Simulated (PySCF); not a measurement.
**Excited-state calculation of C$_{5}$H$_{10}$Ge**

C$_{5}$H$_{10}$Ge, computed with TDDFT B3LYP/def2-SVPD, vertical, IEF-PCM acetonitrile (non-equilibrium linear response), core orbitals frozen in the response (PySCF 2.14.0).

The geometry comes from this level: GFN2-xTB.

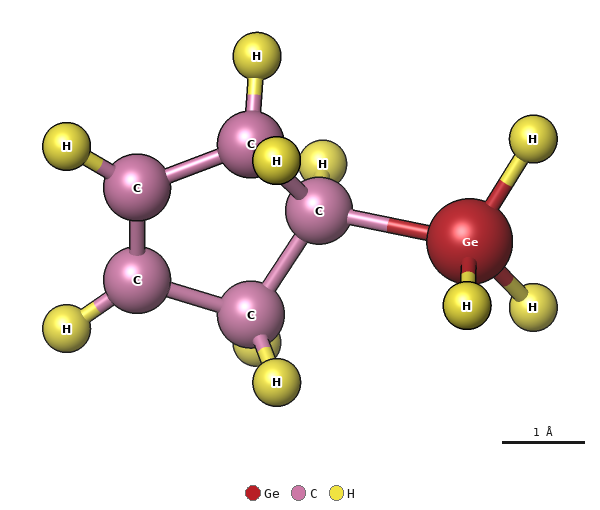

Fig. 1: The structure (ball-and-stick view, seen at a tilt). Sticks mark near contacts.

The input:
```
{"job": {"xc": "B3LYP", "basis": "def2-SVPD", "nstates": 6, "ntriplets": 0, "solvent": "acetonitrile", "kind": "uv"}, "charge": 0, "multiplicity": 1}
Ge    -2.201757    -0.177351     0.211363
C     -0.277233     0.121561     0.540604
C      0.338420     1.207241    -0.359990
C      1.739931     0.718554    -0.571886
C      1.875948    -0.547950    -0.220517
C      0.589846    -1.125207     0.290102
H     -3.014789     1.057730     0.443269
H     -2.426488    -0.597967    -1.207323
H     -2.766556    -1.250737     1.088339
H     -0.134882     0.427082     1.581450
H      0.298507     2.197216     0.097189
H     -0.175401     1.267993    -1.327272
H      2.502307     1.352651    -0.991037
H      2.770029    -1.142418    -0.299468
H      0.723311    -1.725366     1.191642
H      0.151209    -1.774087    -0.477874
```

The first line tells a small driver script what to run in PySCF; the rest is the geometry in Å.

Run as:
```bash
OMP_NUM_THREADS=1 python <driver script> task.json out
```

The program's output:
```
coarse grid: 58040 points
cycle   1  E = -2273.1166378103  dE =  7.283e-03  |g| = 5.568e-01  |ddm| = 6.614e+00
cycle   2  E = -2273.0793812866  dE =  3.726e-02  |g| = 6.958e-01  |ddm| = 2.100e+00
cycle   3  E = -2273.1739996313  dE = -9.462e-02  |g| = 6.246e-02  |ddm| = 1.318e+00
cycle   4  E = -2273.1748405014  dE = -8.409e-04  |g| = 2.578e-02  |ddm| = 1.793e-01
cycle   5  E = -2273.1749813266  dE = -1.408e-04  |g| = 5.662e-03  |ddm| = 4.856e-02
cycle   6  E = -2273.1749894739  dE = -8.147e-06  |g| = 9.952e-04  |ddm| = 1.675e-02
final grid: 122800 points
cycle   7  E = -2273.1750130806  dE = -9.697e-08  |g| = 1.183e-03  |ddm| = 1.661e-02
cycle   8  E = -2273.1750129057  dE =  1.749e-07  |g| = 1.455e-03  |ddm| = 5.027e-03
cycle   9  E = -2273.1750134056  dE = -4.999e-07  |g| = 6.429e-05  |ddm| = 2.766e-03
cycle  10  E = -2273.1750134064  dE = -8.199e-10  |g| = 1.710e-05  |ddm| = 1.322e-04
```

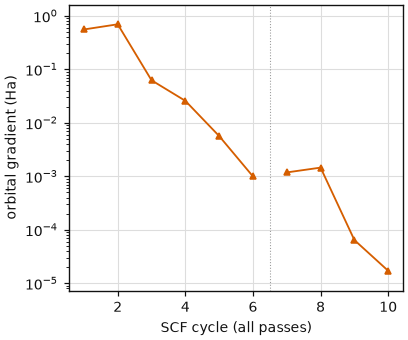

Fig. 2: Convergence of the self-consistent field: orbital gradient against the SCF cycle. The dotted line marks the change from a coarse to the final integration grid. The first 6 cycles use a coarse grid, the final grid takes over at cycle 7, and the field converges after 10 cycles in all.

```
converged SCF energy = -2273.1750134064

Static polarisability (au): isotropic 120.048, principal 101.572 127.846 130.726

Singlet excitations
state   eV       nm        f      main configurations
  1   6.2798    197.4   0.00429   H->L+1 0.76, H->L+2 0.21
  2   6.6463    186.5   0.00544   H->L+2 0.74, H->L+1 0.23
  3   6.6722    185.8   0.18860   H->L 0.91
  4   7.1283    173.9   0.01233   H->L+3 0.83, H->L+4 0.09
  5   7.2139    171.9   0.00510   H-1->L 0.89
  6   7.2452    171.1   0.01084   H->L+5 0.86
```

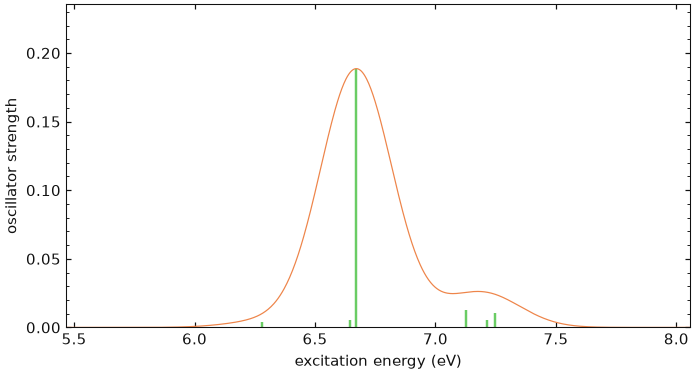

Fig. 3: Computed excitations as sticks (degenerate states added up, dark ones marked on the axis), with a Gaussian envelope of 0.35 eV full width at half maximum, scaled to the tallest. Of the 6 states the lowest lies at 6.28 eV (f = 0.004); the strongest line is at 6.67 eV, or 186 nm (f = 0.189).

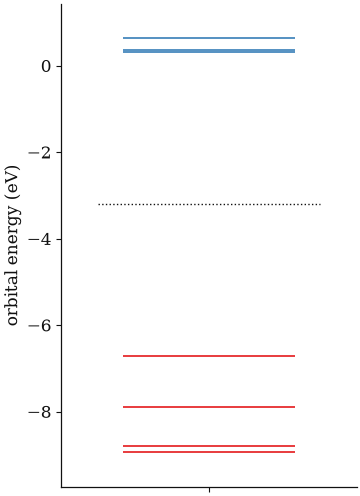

Fig. 4: Orbital energies near the frontier; the dotted line parts filled from empty levels, and levels within 0.02 eV of each other stand side by side. Highest filled −6.72 eV, lowest empty 0.31 eV, 7.03 eV apart.

Summary:

```tsv
quantity	value
outcome	converged
total energy	−2273.175013 hartree
HOMO	−6.72 eV
LUMO	0.31 eV
dipole moment	0.89 D
mean polarisability	120.05 a.u.
lowest excitation	6.28 eV
hardware	1 CPU thread, shared host
wall time	16 s
peak memory	0.97 GiB
```

Remarks:

Spin–orbit coupling is left out, which matters for the heavy atoms.

Hardware used: one thread of AMD EPYC 9B45. The machine was shared with other jobs.
